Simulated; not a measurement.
## Molecular dynamics, with input and output: CH$_{7}$AlFNS (part 4 of 4)

CH$_{7}$AlFNS; UKS B3LYP-D4/6-31G. It belongs to a series of runs on one base structure; here: dynamics from the start.

Geometry of the input (Å):
```
Al -0.5935  0.1787  -0.2255
S  1.8273  0.3842  -1.2573
C  -1.2163  -1.6795  -0.4772
F  -1.3176  1.6262  -0.5652
H  1.4882  0.8997  0.4285
N  0.6561  0.9247  1.4764
H  1.4910  1.5686  -1.7409
H  -0.7968  -2.0692  -1.4098
H  -0.8648  -2.3347  0.3215
H  -2.3017  -1.7850  -0.5437
H  0.5438  1.8891  1.7671
H  1.0843  0.3971  2.2260
```

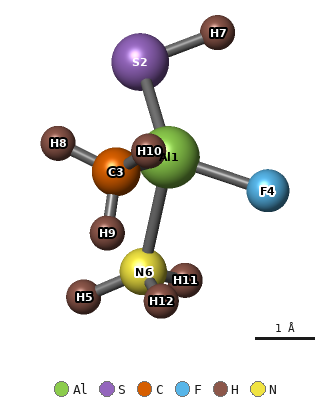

Fig. 1: The geometry at step 126 of the log (ball-and-stick view, seen at an oblique angle; atoms are numbered from 1 in the order of the input).

Trajectory as extended XYZ, continued:
```
12
Properties=species:S:1:pos:R:3:forces:R:3 step=97 time_fs=48.5 energy=-22792.25604 temperature=758.6
Al   -0.2248    0.2597   -0.3883    0.9798  -1.9064   1.3558
S     1.6997    0.3630   -1.3890    0.9016   1.4064  -1.6773
C    -1.0830   -1.4277   -0.2620   -1.5287  -2.0017   0.0585
F    -1.2778    1.5157   -0.4407   -1.7362   2.3824  -0.3864
H     1.0247    0.3648    1.8849    7.1223  -3.5510   2.3950
N     0.2633    0.7475    1.6159   -5.5759   1.7160  -3.6407
H     1.2719    1.4537   -2.2465    0.6429  -0.9108   0.6856
H    -0.7247   -2.4175   -0.6510    0.4238   1.0014   0.2792
H    -1.3989   -1.6323    0.7919    0.0539   0.1022  -0.4507
H    -2.0401   -1.3157   -0.8312    0.2208   0.0844   0.3621
H     0.3152    1.7177    1.6457    0.1614   2.3469  -0.0757
H    -0.4949    0.4465    2.1529   -1.6656  -0.6698   1.0947
12
Properties=species:S:1:pos:R:3:forces:R:3 step=101 time_fs=50.5 energy=-22792.71142 temperature=1097.8
Al   -0.2225    0.2530   -0.3939    1.3001  -1.3481   1.3032
S     1.7071    0.3643   -1.4043    0.9426   0.7485  -1.0731
C    -1.0840   -1.4126   -0.2482   -0.3337  -2.2902  -0.9382
F    -1.2827    1.5173   -0.4361   -1.4773   2.1036  -0.3135
H     1.0418    0.2735    2.0581    0.3117   0.3234  -0.3167
N     0.2487    0.7442    1.6266    0.3310  -2.6290  -0.7196
H     1.2715    1.4141   -2.2234    0.4339  -0.2215   0.1054
H    -0.6790   -2.4158   -0.6129    0.0088   1.4536   0.4822
H    -1.3835   -1.5463    0.7772   -0.3705  -0.3156   0.7900
H    -2.0090   -1.3008   -0.8227   -0.3705  -0.0155  -0.0287
H     0.2754    1.7085    1.6811    0.6390   2.7651   0.0210
H    -0.5554    0.4578    2.1264   -1.4151  -0.5741   0.6880
12
Properties=species:S:1:pos:R:3:forces:R:3 step=105 time_fs=52.5 energy=-22792.35356 temperature=827.9
Al   -0.2184    0.2443   -0.3977    1.2985  -0.6298   1.2781
S     1.7157    0.3664   -1.4209    1.2007  -0.3796  -0.1008
C    -1.0862   -1.4045   -0.2370   -0.0609  -1.4170  -0.6004
F    -1.2905    1.5232   -0.4321   -1.0679   1.6486  -0.2682
H     1.0926    0.1831    2.2260   -2.8518   2.3600  -2.3030
N     0.2330    0.7355    1.6351    0.9462  -1.3196   2.4382
H     1.2869    1.3676   -2.1974   -0.0013   0.9200  -0.8145
H    -0.6317   -2.3625   -0.5579    0.0428   0.5899   0.2219
H    -1.3812   -1.4715    0.7894   -0.4688  -0.4816   0.9896
H    -1.9914   -1.2866   -0.8150   -0.7176  -0.1675  -0.2987
H     0.2583    1.7894    1.7167    0.5919  -1.3840  -0.0263
H    -0.6629    0.4494    2.1238    1.0881   0.2608  -0.5161
12
Properties=species:S:1:pos:R:3:forces:R:3 step=109 time_fs=54.5 energy=-22792.15138 temperature=674.3
Al   -0.2124    0.2348   -0.3997    1.0214   0.2206   1.2237
S     1.7257    0.3681   -1.4376    1.2297  -0.8722   0.3596
C    -1.0890   -1.4007   -0.2274   -1.2586   0.2344   0.8407
F    -1.3005    1.5324   -0.4286   -0.5738   1.0939  -0.2310
H     1.0425    0.1773    2.3103   -2.7741   2.2555  -2.5720
N     0.2198    0.7230    1.6497    0.2176  -0.0025   3.0548
H     1.3030    1.3543   -2.2008   -0.2082   1.3756  -1.1684
H    -0.5812   -2.2894   -0.4951    0.5106  -1.0462  -0.2479
H    -1.3955   -1.4149    0.8347   -0.1622  -0.5329  -0.2045
H    -1.9987   -1.2792   -0.8171   -0.3139  -0.4146  -0.1052
H     0.2634    1.8270    1.7510    0.3540  -2.8504  -0.1784
H    -0.7343    0.4491    2.1047    1.9576   0.5386  -0.7715
12
Properties=species:S:1:pos:R:3:forces:R:3 step=114 time_fs=57.0 energy=-22792.79638 temperature=1160.5
Al   -0.2030    0.2235   -0.3997    0.5481   1.2492   1.0641
S     1.7402    0.3690   -1.4581    0.6006   0.2349  -0.4303
C    -1.0983   -1.3953   -0.2118   -1.6447   0.1479   1.2673
F    -1.3146    1.5470   -0.4249    0.0440   0.4081  -0.1676
H     0.8494    0.2776    2.2899    1.4240  -0.8709   0.4811
N     0.2038    0.7075    1.6786   -1.9155   1.3544  -0.5185
H     1.3154    1.4021   -2.2605    0.2029   0.1589  -0.1834
H    -0.4939   -2.2497   -0.4282    0.0059  -0.8977  -0.1882
H    -1.4213   -1.3731    0.8782    0.0850  -0.6081  -1.0650
H    -2.0211   -1.2932   -0.8236    0.4101  -0.6743   0.2407
H     0.2879    1.7357    1.7834    0.1389  -0.5684  -0.3943
H    -0.7304    0.4743    2.0437    0.1008   0.0661  -0.1059
12
Properties=species:S:1:pos:R:3:forces:R:3 step=118 time_fs=59.0 energy=-22792.17745 temperature=697.2
Al   -0.1946    0.2163   -0.3980    0.1845   1.7834   0.8539
S     1.7526    0.3700   -1.4750    0.1601   1.0676  -1.0221
C    -1.1113   -1.3905   -0.1949   -0.3209  -1.1633   0.5728
F    -1.3258    1.5596   -0.4224    0.4735  -0.0503  -0.1050
H     0.7488    0.3254    2.2942    5.2701  -4.0047   4.4082
N     0.1851    0.6988    1.7002   -3.3942   0.7231  -5.2876
H     1.3322    1.4521   -2.3199    0.4659  -0.7677   0.5820
H    -0.4232   -2.2562   -0.3832   -1.1141   0.3539   0.0642
H    -1.4397   -1.3655    0.8722   -0.0340  -0.5822  -0.5389
H    -2.0248   -1.3322   -0.8204    0.4579  -0.6768   0.1586
H     0.3155    1.6383    1.7935    0.3650   3.7969  -0.3628
H    -0.7198    0.4985    1.9888   -2.5140  -0.4799   0.6765
12
Properties=species:S:1:pos:R:3:forces:R:3 step=122 time_fs=61.0 energy=-22792.68459 temperature=1078.0
Al   -0.1858    0.2117   -0.3951   -0.1979   2.0165   0.7254
S     1.7653    0.3721   -1.4931   -0.0286   1.2728  -1.1174
C    -1.1254   -1.3892   -0.1762    0.9115  -1.6505  -0.3531
F    -1.3361    1.5722   -0.4200    0.8060  -0.3929  -0.0765
H     0.8081    0.2493    2.4251   -0.9378   0.0222  -1.4532
N     0.1593    0.6915    1.7105    1.6818  -1.3872   0.5636
H     1.3661    1.4745   -2.3586    0.4762  -1.0504   0.8360
H    -0.3924   -2.2523   -0.3365   -1.4323   0.6943   0.0788
H    -1.4602   -1.3798    0.8478   -0.3658  -0.4541   0.6792
H    -2.0123   -1.3967   -0.8119    0.0961  -0.5276  -0.1868
H     0.3548    1.6614    1.7898   -0.0388   1.4858  -0.2938
H    -0.7907    0.5079    1.9567   -0.9705  -0.0289   0.5979
12
Properties=species:S:1:pos:R:3:forces:R:3 step=126 time_fs=63.0 energy=-22792.28386 temperature=775.5
Al   -0.1774    0.2099   -0.3911   -0.6256   2.0470   0.7197
S     1.7779    0.3758   -1.5125   -0.0196   0.8426  -0.6950
C    -1.1369   -1.3929   -0.1585    0.8397  -1.1406  -0.4772
F    -1.3448    1.5840   -0.4179    1.0620  -0.6380  -0.0693
H     0.8488    0.1639    2.5175   -2.7718   1.5585  -3.0632
N     0.1367    0.6813    1.7211    1.6241   0.2623   2.2587
H     1.4176    1.4587   -2.3668    0.2773  -0.6837   0.5684
H    -0.4133   -2.2249   -0.2872   -0.6876  -0.0387  -0.0601
H    -1.4939   -1.4114    0.8468   -0.4794  -0.2519   1.0423
H    -1.9958   -1.4811   -0.8101   -0.1526  -0.2739  -0.3764
H     0.3914    1.7395    1.7753   -0.8737  -2.2140  -0.1000
H    -0.8957    0.5163    1.9469    1.8073   0.5305   0.2522
12
Properties=species:S:1:pos:R:3:forces:R:3 step=130 time_fs=65.0 energy=-22792.40070 temperature=865.3
Al   -0.1699    0.2110   -0.3861   -1.0559   1.9359   0.7407
S     1.7906    0.3804   -1.5326    0.1463  -0.2450   0.2641
C    -1.1461   -1.4002   -0.1420   -0.7492  -0.2054   0.3363
F    -1.3513    1.5946   -0.4158    1.2594  -0.8080  -0.0631
H     0.7890    0.1342    2.4978   -2.3757   1.5656  -2.5997
N     0.1185    0.6715    1.7375    0.8852   0.8094   1.6123
H     1.4792    1.4188   -2.3549   -0.0895   0.3450  -0.2267
H    -0.4582   -2.2012   -0.2402    0.6855  -1.3384  -0.1728
H    -1.5444   -1.4523    0.8808   -0.1078   0.0276  -0.0246
H    -1.9836   -1.5756   -0.8213    0.0377   0.1118  -0.1187
H     0.3970    1.7429    1.7571   -0.9480  -2.6828   0.1196
H    -0.9387    0.5430    1.9475    2.3121   0.4843   0.1325
12
Properties=species:S:1:pos:R:3:forces:R:3 step=134 time_fs=67.0 energy=-22792.77962 temperature=1148.3
Al   -0.1638    0.2149   -0.3800   -1.4192   1.6753   0.6660
S     1.8034    0.3846   -1.5525    0.2494  -1.3264   1.2221
C    -1.1575   -1.4085   -0.1246   -1.2772  -0.6214   0.6483
F    -1.3552    1.6034   -0.4139    1.4017  -0.9142  -0.0400
H     0.6474    0.1567    2.3878    1.1874  -1.2430   1.1471
N     0.1025    0.6639    1.7576   -1.4582   1.5759  -2.3091
H     1.5375    1.3924   -2.3519   -0.3946   1.3639  -1.0045
H    -0.4808   -2.2240   -0.1989    0.8999  -1.2215  -0.0436
H    -1.5991   -1.4922    0.9147    0.2647   0.2886  -0.9177
H    -1.9698   -1.6656   -0.8367    0.2973   0.5294   0.2401
H     0.3691    1.6521    1.7429   -0.0436  -0.1658   0.1716
H    -0.9007    0.5872    1.9537    0.2924   0.0591   0.2198
12
Properties=species:S:1:pos:R:3:forces:R:3 step=138 time_fs=69.0 energy=-22792.23332 temperature=739.1
Al   -0.1598    0.2211   -0.3730   -1.6884   1.3012   0.5372
S     1.8165    0.3875   -1.5709    0.0051  -1.0215   1.0586
C    -1.1724   -1.4191   -0.1053   -0.0383  -2.0611   0.2558
F    -1.3564    1.6105   -0.4121    1.4637  -0.9555  -0.0240
H     0.5552    0.1240    2.3265    3.9993  -4.0814   4.0674
N     0.0823    0.6606    1.7711   -2.5251   0.4966  -5.5772
H     1.5820    1.4135   -2.3835   -0.3300   0.9918  -0.6623
H    -0.4727   -2.2890   -0.1592   -0.0653   0.3042   0.1495
H    -1.6448   -1.5214    0.9165    0.2939   0.4160  -0.8474
H    -1.9456   -1.7360   -0.8438    0.2624   0.7597   0.2885
H     0.3429    1.5634    1.7349    1.6578   4.1074   0.1352
H    -0.8572    0.6339    1.9695   -3.0351  -0.2574   0.6189
12
Properties=species:S:1:pos:R:3:forces:R:3 step=142 time_fs=71.0 energy=-22792.70241 temperature=1091.3
Al   -0.1582    0.2292   -0.3652   -1.8545   0.8856   0.5670
S     1.8296    0.3892   -1.5882   -0.3462   0.1225   0.2165
C    -1.1875   -1.4360   -0.0853    1.4450  -2.4551  -0.5175
F    -1.3545    1.6156   -0.4103    1.4235  -0.9237  -0.0566
H     0.5865   -0.0296    2.3885   -0.6731   1.5896  -1.1310
N     0.0566    0.6582    1.7715    1.1317  -1.9749  -0.5377
H     1.6142    1.4700   -2.4386   -0.1236  -0.2088   0.3243
H    -0.4656   -2.3446   -0.1142   -0.6179   1.2007   0.2102
H    -1.6804   -1.5352    0.8885   -0.0812   0.4015   0.0870
H    -1.9123   -1.7782   -0.8412   -0.0769   0.7059  -0.0456
H     0.3710    1.6029    1.7339    0.8878   0.8424   0.5602
H    -0.9108    0.6721    2.0066   -1.1147  -0.1856   0.3233
12
Properties=species:S:1:pos:R:3:forces:R:3 step=146 time_fs=73.0 energy=-22792.15246 temperature=674.8
Al   -0.1592    0.2386   -0.3566   -1.9130   0.4857   0.6260
S     1.8422    0.3909   -1.6052   -0.5748   0.8301  -0.2558
C    -1.1980   -1.4605   -0.0669    2.2392  -1.6724  -1.0233
F    -1.3498    1.6188   -0.4087    1.3172  -0.8411  -0.1048
H     0.6049   -0.1378    2.4223   -1.9195   3.2583  -2.2319
N     0.0331    0.6512    1.7695    0.8693  -0.1590   1.1034
H     1.6413    1.5201   -2.4825   -0.0317  -0.9518   0.9221
H    -0.4801   -2.3575   -0.0613   -0.4635   1.0256   0.1891
H    -1.7194   -1.5337    0.8637   -0.4999   0.3662   0.9155
H    -1.8820   -1.7938   -0.8406   -0.4305   0.5031  -0.4585
H     0.4316    1.6774    1.7532   -0.6308  -2.6554   0.7305
H    -1.0047    0.7029    2.0548    2.0380  -0.1892  -0.4124
12
Properties=species:S:1:pos:R:3:forces:R:3 step=150 time_fs=75.0 energy=-22792.36527 temperature=837.5
Al   -0.1629    0.2487   -0.3471   -1.8499   0.1224   0.5756
S     1.8542    0.3937   -1.6224   -0.7018   0.8648  -0.1748
C    -1.2019   -1.4902   -0.0515    1.1611  -0.0360  -0.6158
F    -1.3425    1.6204   -0.4072    1.1617  -0.7171  -0.1520
H     0.5541   -0.1275    2.3749   -1.4816   2.5165  -1.6092
N     0.0119    0.6435    1.7702    0.6200   0.8144   1.0734
H     1.6669    1.5359   -2.4929   -0.0482  -1.0030   0.9610
H    -0.5101   -2.3343   -0.0013    0.3784  -0.1910   0.1758
H    -1.7752   -1.5179    0.8694   -0.2181   0.3694   0.3696
H    -1.8668   -1.7899   -0.8560   -0.3543   0.3639  -0.3882
H     0.4714    1.6601    1.7993   -1.0868  -2.8750   0.4719
H    -1.0292    0.7263    2.0887    2.4195  -0.2292  -0.6873
```

Results in brief:

| quantity | value |
| --- | --- |
| outcome | finished |
| mean temperature over the second half | 911 K |
| trajectory | 150 steps, 75 fs |
| ensemble | nve |
| temperature in the input | 300.0 K |
| time step | 0.5 fs |
| potential energy (last step) | −22792.3656 eV |
| mean-field energy (last step) | −22792.0055 eV |
| largest force (length of the vector) (last step) | 3.334 eV/Å |
| wall time | 16 min |
| peak memory | 0.23 GiB |

Remarks:

So short a trajectory is not equilibrated.

Hardware: one thread of Arm Neoverse V1. The host was shared with other jobs. The program was a development build.
